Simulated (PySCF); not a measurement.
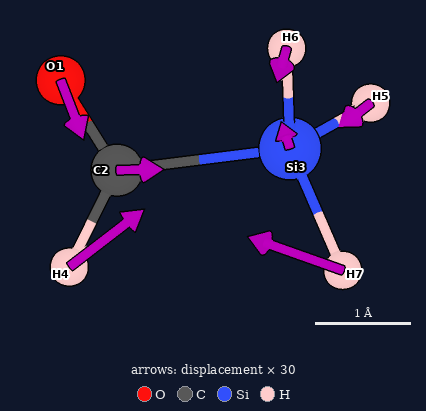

This is a relaxation of CH$_{4}$OSi. The starting structure is drawn; purple arrows show the displacements, 30 times their true length. The two geometries are superimposed by the best rigid fit.

The picture is a ball-and-stick view, seen at a tilt.

It is one of the separated reactants of a reaction.

The calculation used RKS PBE0-D4/def2-TZVP, density fitting (PySCF 2.14.0). 

Question: Which element moves most?

Answer: Hydrogen: up to 0.040 Å, against 0.024 Å for oxygen.

Question: Describe the change and its energy.

Answer: After 4 geometry steps the energy has fallen by 0.73 kcal/mol. The largest move after the best rigid fit is that of H7, 0.040 Å. Largest moves by element: H 0.040 Å, O 0.024 Å, C 0.018 Å, Si 0.011 Å. Near-neighbour distances that change, for instance: C2–H4 1.139 → 1.116 Å, C2–Si3 1.952 → 1.931 Å, Si3–H5 1.503 → 1.484 Å, Si3–H7 1.505 → 1.486 Å. Cost: 43 s on 2 threads of Intel Xeon Platinum 8488C (shared host).
